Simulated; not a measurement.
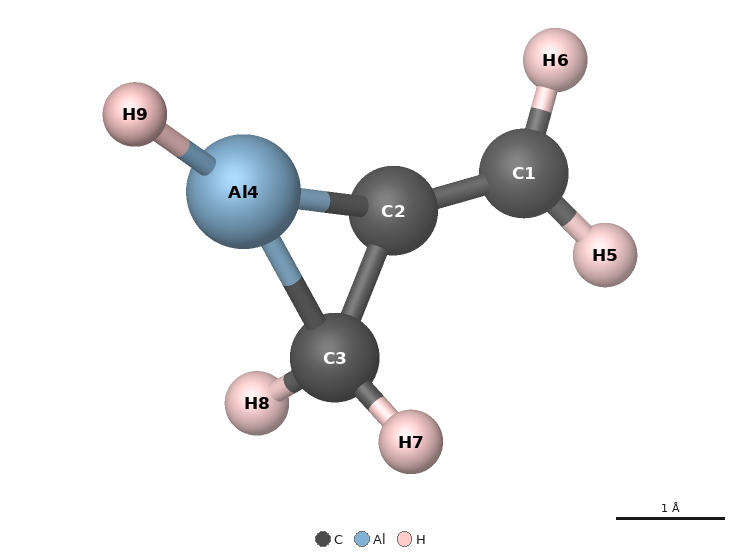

The view is orthographic, and the bar gives the scale. Computed geometry: PBE-D4/def2-SVP optimisation. No frequency run is at hand to confirm it as a minimum.

Reconstruct the coordinates (Å) as seen: x to the right, y up, z towards the viewer, origin at the mean of the atomic positions.

```xyz
9
C3H5Al
C    1.30   0.67  -0.76
C    0.08   0.32  -0.30
C   -0.46  -1.05   0.14
Al  -1.31   0.50   0.98
H    2.06  -0.09  -1.04
H    1.59   1.73  -0.89
H    0.25  -1.83   0.47
H   -1.19  -1.47  -0.59
H   -2.32   1.22   1.98
```

Timing: the run behind this (9 atoms in its input) took 16 s on 2 threads of Arm Neoverse V2. The host was shared, and the program was a development build.
